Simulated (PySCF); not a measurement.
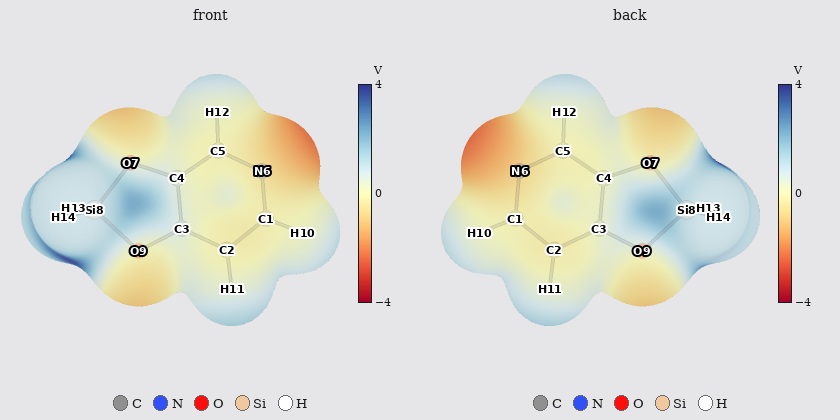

The picture shows: C5H5NO2Si (SMILES c1cc2c(cn1)O[SiH2]O2). The molecular electrostatic potential painted on the density surface at 0.004 e/bohr³, seen from the front and from behind; red is negative and blue positive.

Geometry: GFN2-xTB.

All numbers below come from PBE0/pcSseg-1, SCF density, gas phase, non-relativistic in PySCF 2.14.0.

```xyz
14

C    -2.2382   -0.3293   -0.2808
C    -1.1340   -1.1541   -0.4897
C     0.0950   -0.6024   -0.2064
C     0.1743    0.7152    0.2622
C    -0.9834    1.4412    0.4318
N    -2.1695    0.9100    0.1590
O     1.4525    1.1132    0.4948
Si    2.4951   -0.1244    0.1377
O     1.3070   -1.1911   -0.3242
H    -3.2359   -0.6938   -0.4812
H    -1.2323   -2.1641   -0.8516
H    -0.9761    2.4600    0.7894
H     3.3101    0.2234   -1.0113
H     3.1350   -0.6043    1.3483
```

### Describe the electrostatic potential map.

The most negative region (about −2.2 V) lies over N6, the most positive (about +3.7 V) over Si8. N6 is a likely acceptor of a hydrogen bond.

### How polar is the molecule by this calculation?

Its dipole moment is 3.24 D.

Time and hardware: the PBE0/pcSseg-1 NMR shielding run behind this (14 atoms in its input) took 24 s on one thread of Intel Xeon 6975P-C, with a peak memory of 0.82 GiB. The host was shared with other jobs.
